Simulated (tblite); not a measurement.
**Geometry relaxation, with input and output: C4H8AlFS (part 1 of 2)**

System: C4H8AlFS.
Method: GFN2-xTB geometry optimisation, gas phase (tblite 0.8.0).

It belongs to a series of runs on one base structure; here: ring closed by a new C-Al bond.

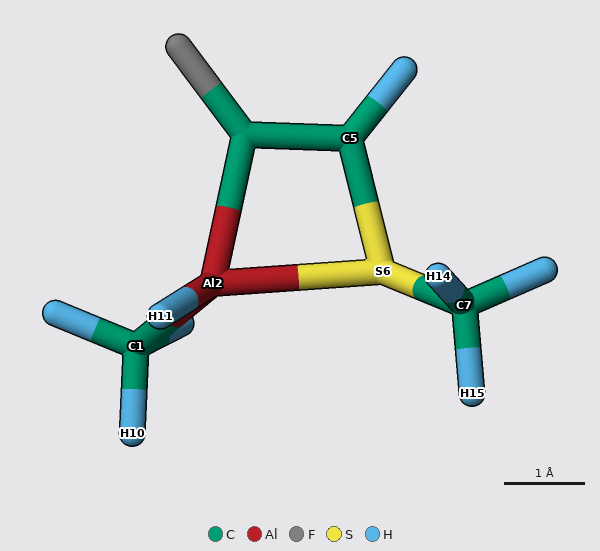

*The input geometry (stick view, seen at a tilt; atoms are numbered from 1 in the order of the input). Sticks mark near contacts.*

Bond lengths as drawn: Al–C 1.93 to 1.97 Å, Al–H 1.59 Å, Al–S 2.15 Å, C–C 1.33 Å, C–F 1.39 Å, C–H 1.10 to 1.12 Å and C–S 1.73 to 1.76 Å.

## Key numbers

- outcome: converged
- total energy: −589.0005 eV
- hardware: 1 CPU thread, shared host
- wall time: 1.1 s
- peak memory: 0.18 GiB

## Input
```
{"job": {"kind": "relax", "xc": "GFN2-xTB", "basis": "xTB"}, "charge": 0, "multiplicity": 1}
C     -2.557300    -0.417400    -0.498500
Al    -0.875100    -0.166700     0.503600
C     -0.202500     1.641000     0.409300
F     -0.716300     2.832800     0.894600
C      0.904000     1.449700    -0.297400
S      0.960600    -0.253200    -0.619400
C      2.348700    -1.131200     0.002900
H     -2.393800     0.018100    -1.508800
H     -3.384100     0.133300    -0.024900
H     -2.821900    -1.480200    -0.596600
H     -0.940500    -0.830900     1.951200
H      1.629900     2.232700    -0.619700
H      3.250600    -0.791300    -0.556200
H      2.568900    -0.988900     1.069300
H      2.224600    -2.239600    -0.131200
```

The first line tells a small driver script what to run in tblite; the rest is the geometry in Å.

Command:
```bash
OMP_NUM_THREADS=1 python <driver script> task.json out
```

## Log
```
step      E/eV     max force
  0    -587.47469    5.122
  1    -588.11011    2.411
  2    -588.37450    1.119
  3    -588.47783    0.898
  4    -588.57505    0.753
  5    -588.64440    0.621
  6    -588.69389    0.602
  7    -588.73124    0.621
  8    -588.75940    0.512
  9    -588.78169    0.363
 10    -588.80201    0.356
 11    -588.81632    0.261
 12    -588.82710    0.286
 13    -588.83975    0.379
 14    -588.85803    0.470
 15    -588.88099    0.492
 16    -588.90274    0.451
 17    -588.91646    0.296
 18    -588.92289    0.219
 19    -588.92795    0.201
 20    -588.93282    0.210
 21    -588.93654    0.185
 22    -588.93981    0.179
 23    -588.94305    0.170
 24    -588.94642    0.219
 25    -588.94975    0.226
 26    -588.95238    0.175
 27    -588.95429    0.138
 28    -588.95601    0.146
 29    -588.95768    0.152
 30    -588.95924    0.123
 31    -588.96076    0.112
 32    -588.96243    0.133
 33    -588.96451    0.161
 34    -588.96711    0.177
 35    -588.96998    0.151
 36    -588.97268    0.156
 37    -588.97522    0.150
 38    -588.97784    0.148
 39    -588.98035    0.153
 40    -588.98257    0.114
 41    -588.98458    0.115
 42    -588.98662    0.107
 43    -588.98866    0.126
 44    -588.99030    0.102
 45    -588.99138    0.071
 46    -588.99208    0.057
 47    -588.99266    0.062
 48    -588.99316    0.076
 49    -588.99366    0.067
 50    -588.99415    0.066
 51    -588.99455    0.052
 52    -588.99490    0.056
 53    -588.99540    0.067
 54    -588.99593    0.078
 55    -588.99637    0.055
 56    -588.99660    0.033
 57    -588.99670    0.023
 58    -588.99680    0.029
 59    -588.99693    0.031
 60    -588.99707    0.039
 61    -588.99723    0.039
 62    -588.99738    0.028
 63    -588.99752    0.038
 64    -588.99766    0.036
 65    -588.99782    0.038
 66    -588.99798    0.035
 67    -588.99813    0.025
 68    -588.99823    0.020
 69    -588.99830    0.020
 70    -588.99835    0.021
 71    -588.99844    0.023
 72    -588.99858    0.035
 73    -588.99873    0.035
 74    -588.99888    0.026
 75    -588.99901    0.030
 76    -588.99916    0.040
 77    -588.99931    0.035
 78    -588.99941    0.022
 79    -588.99948    0.019
 80    -588.99953    0.021
 81    -588.99960    0.025
 82    -588.99969    0.024
 83    -588.99975    0.016
 84    -588.99979    0.016
 85    -588.99982    0.015
 86    -588.99987    0.020
 87    -588.99994    0.023
 88    -589.00002    0.025
 89    -589.00011    0.028
 90    -589.00020    0.027
 91    -589.00031    0.027
 92    -589.00041    0.019
 93    -589.00046    0.012
 94    -589.00048    0.005
```

## Trajectory as extended XYZ (Å, eV, eV/Å), 14 of the 95 frames kept, from step=0 to step=94
```
15
Properties=species:S:1:pos:R:3:forces:R:3 step=0 energy=-587.47469
C    -2.5573   -0.4174   -0.4985    0.6190   0.0870  -0.4210
Al   -0.8751   -0.1667    0.5036   -4.1090  -1.2380   2.7960
C    -0.2025    1.6410    0.4093   -1.2880   1.6300   1.5260
F    -0.7163    2.8328    0.8946    1.0890  -0.4390  -0.9550
C     0.9040    1.4497   -0.2974    1.2400   2.3790   0.3900
S     0.9606   -0.2532   -0.6194    1.1540  -1.1640  -3.3080
C     2.3487   -1.1312    0.0029    2.4110  -0.9890   0.8160
H    -2.3938    0.0181   -1.5088   -0.5110  -0.3100   0.1250
H    -3.3841    0.1333   -0.0249    0.2630  -0.3310  -0.2170
H    -2.8219   -1.4802   -0.5966   -0.2580   0.3780  -0.1540
H    -0.9405   -0.8309    1.9512    0.6840   0.0900  -0.4910
H     1.6299    2.2327   -0.6197   -0.3270  -1.0030  -0.0260
H     3.2506   -0.7913   -0.5562   -0.5160  -0.3860   0.2690
H     2.5689   -0.9889    1.0693   -0.3080   0.1620  -0.1640
H     2.2246   -2.2396   -0.1312   -0.1430   1.1350  -0.1850
15
Properties=species:S:1:pos:R:3:forces:R:3 step=7 energy=-588.73124
C    -2.5750   -0.4415   -0.5540   -0.0690  -0.0140   0.0830
Al   -1.1044   -0.1390    0.7107    0.1980  -0.2750  -0.0690
C    -0.2080    1.6501    0.5068    0.0440   0.0680   0.0390
F    -0.5652    2.9209    0.8129    0.3030   0.0870   0.0220
C     0.9039    1.4350   -0.2155    0.0260   0.1550   0.0520
S     1.0174   -0.2195   -0.8086   -0.2430  -0.5130   0.2520
C     2.4188   -1.1072    0.0083    0.1360  -0.0460  -0.0330
H    -2.4614   -0.0108   -1.5575   -0.0120  -0.0920   0.1130
H    -3.4030    0.0968   -0.0711   -0.1710  -0.0310  -0.1680
H    -2.9037   -1.4789   -0.6574   -0.0640   0.0280  -0.1000
H    -0.7967   -0.9088    2.0310    0.1720   0.1010  -0.1940
H     1.6095    2.1449   -0.6218    0.0100   0.0710   0.0820
H     3.3303   -0.8397   -0.5270   -0.0800   0.0640   0.2060
H     2.5114   -0.9262    1.0817   -0.1950   0.1760  -0.3070
H     2.2216   -2.1681   -0.1606   -0.0540   0.2200   0.0220
15
Properties=species:S:1:pos:R:3:forces:R:3 step=14 energy=-588.85803
C    -2.6148   -0.4629   -0.5363   -0.1070  -0.0150  -0.0860
Al   -1.1029   -0.1718    0.6969    0.0900   0.2930  -0.0120
C    -0.1923    1.6605    0.5388    0.0980   0.1070  -0.1190
F    -0.3945    2.9760    0.8280    0.0110  -0.1500   0.1360
C     0.8966    1.3929   -0.2033   -0.0380   0.0130  -0.0410
S     0.9364   -0.2763   -0.7804    0.2410  -0.1270  -0.0420
C     2.4055   -1.0871    0.0065   -0.0950   0.0870  -0.0120
H    -2.4529   -0.0405   -1.5344    0.1100   0.0500  -0.0420
H    -3.4833    0.0736   -0.1374   -0.0760   0.0330   0.0530
H    -2.9525   -1.4875   -0.6988   -0.0040  -0.1470   0.0400
H    -0.6574   -0.9061    1.9748    0.1290  -0.0660  -0.0240
H     1.6184    2.1047   -0.5946   -0.0530  -0.2150   0.0770
H     3.3328   -0.7812   -0.4956   -0.4460  -0.0170   0.1480
H     2.4304   -0.8317    1.0685   -0.0150  -0.1470  -0.2500
H     2.2260   -2.1546   -0.1547    0.1560   0.3010   0.1730
15
Properties=species:S:1:pos:R:3:forces:R:3 step=22 energy=-588.93981
C    -2.6524   -0.4763   -0.5235   -0.0120   0.0290  -0.0340
Al   -1.1177   -0.1306    0.6842    0.0420  -0.0230  -0.0300
C    -0.1721    1.6683    0.5230    0.0220  -0.0220   0.0070
F    -0.2572    2.9653    0.9235    0.0280  -0.0960  -0.0160
C     0.8875    1.3423   -0.2341   -0.0270   0.0530  -0.0310
S     0.8743   -0.3243   -0.8335    0.1000   0.0860   0.0560
C     2.3332   -1.0385    0.0204    0.0320  -0.0580   0.0400
H    -2.4150   -0.0576   -1.5119   -0.0130   0.0000  -0.0320
H    -3.5529    0.0526   -0.1882    0.0010   0.0210   0.0310
H    -2.9611   -1.5120   -0.6954    0.0630  -0.0190   0.0520
H    -0.4914   -0.9032    1.8658   -0.0060  -0.0290   0.0570
H     1.6793    1.9996   -0.5699    0.0090  -0.0940  -0.0180
H     3.2304   -0.6729   -0.4739   -0.0750   0.0290   0.0630
H     2.3384   -0.7879    1.0778   -0.1190   0.1210  -0.0580
H     2.2723   -2.1167   -0.0862   -0.0460   0.0030  -0.0880
15
Properties=species:S:1:pos:R:3:forces:R:3 step=29 energy=-588.95768
C    -2.6459   -0.4624   -0.5258    0.0320  -0.0160   0.0220
Al   -1.0992   -0.1431    0.6776    0.0160   0.0270  -0.0520
C    -0.1510    1.6509    0.5185    0.0710  -0.0080  -0.0190
F    -0.2298    2.9325    0.9611    0.0650  -0.0380  -0.0190
C     0.8967    1.3342   -0.2580   -0.0120  -0.0130  -0.0120
S     0.8688   -0.3285   -0.8708   -0.0660   0.1340  -0.0260
C     2.2995   -1.0197    0.0264    0.0040  -0.0030  -0.0100
H    -2.4299   -0.0662   -1.5288   -0.0060  -0.0200   0.0290
H    -3.5543    0.0526   -0.1884    0.0360  -0.0240   0.0110
H    -2.9197   -1.5145   -0.6591   -0.0170   0.0080   0.0000
H    -0.4656   -0.9175    1.8642   -0.0320  -0.0130  -0.0220
H     1.7220    1.9541   -0.5841   -0.0900   0.0270  -0.0010
H     3.2016   -0.6291   -0.4329    0.0340   0.0140   0.0270
H     2.2444   -0.7394    1.0735   -0.0470  -0.0510   0.0290
H     2.2580   -2.0960   -0.0952    0.0120  -0.0240   0.0420
15
Properties=species:S:1:pos:R:3:forces:R:3 step=36 energy=-588.97268
C    -2.6260   -0.4722   -0.5177   -0.0330  -0.0210  -0.0220
Al   -1.0642   -0.1460    0.6484   -0.0420  -0.0140   0.0030
C    -0.1038    1.6346    0.5301    0.0890   0.0750  -0.0630
F    -0.1178    2.9046    1.0019   -0.0580   0.0910   0.1120
C     0.9043    1.3351   -0.3006    0.0250  -0.0100  -0.0680
S     0.8699   -0.3084   -0.9473   -0.0120  -0.0390   0.0020
C     2.2454   -0.9969    0.0324   -0.0020  -0.0090   0.0590
H    -2.4446   -0.0938   -1.5326   -0.0030  -0.0100  -0.0220
H    -3.5304    0.0357   -0.1651   -0.0080   0.0210   0.0300
H    -2.8957   -1.5278   -0.6214   -0.0070  -0.0330  -0.0170
H    -0.4635   -0.9466    1.8252    0.0440  -0.0550   0.0150
H     1.7142    1.9715   -0.6246   -0.0010   0.0580  -0.0600
H     3.1720   -0.5737   -0.3425    0.0100  -0.0090   0.0290
H     2.0870   -0.7341    1.0736    0.0190  -0.0030   0.0870
H     2.2486   -2.0739   -0.0818   -0.0200  -0.0440  -0.0850
15
Properties=species:S:1:pos:R:3:forces:R:3 step=43 energy=-588.98866
C    -2.6120   -0.4888   -0.5164    0.0180   0.0210   0.0060
Al   -1.0301   -0.1425    0.6248   -0.0130  -0.0890   0.0540
C    -0.0486    1.6443    0.5265   -0.0130  -0.0240   0.0630
F    -0.0650    2.8932    1.0557   -0.0200   0.0350  -0.0250
C     0.9208    1.3780   -0.3598   -0.0110   0.0100   0.0240
S     0.8865   -0.2796   -0.9818    0.1170  -0.0410   0.0200
C     2.2064   -0.9965    0.0626   -0.0120   0.0420  -0.0070
H    -2.4712   -0.1231   -1.5421   -0.0170   0.0140  -0.0070
H    -3.4973    0.0271   -0.1259   -0.0240  -0.0130  -0.0240
H    -2.8863   -1.5462   -0.6010    0.0080   0.0270   0.0300
H    -0.4710   -0.9975    1.7995    0.0310   0.0510  -0.0750
H     1.6958    2.0388   -0.7201    0.0100  -0.0140  -0.0490
H     3.1541   -0.5577   -0.2371   -0.0280   0.0070   0.0200
H     1.9889   -0.7738    1.1068   -0.0030  -0.0730  -0.0440
H     2.2245   -2.0678   -0.1137   -0.0440   0.0460   0.0140
```

Hardware used: one thread of Arm Neoverse N1. The machine was shared with other jobs.
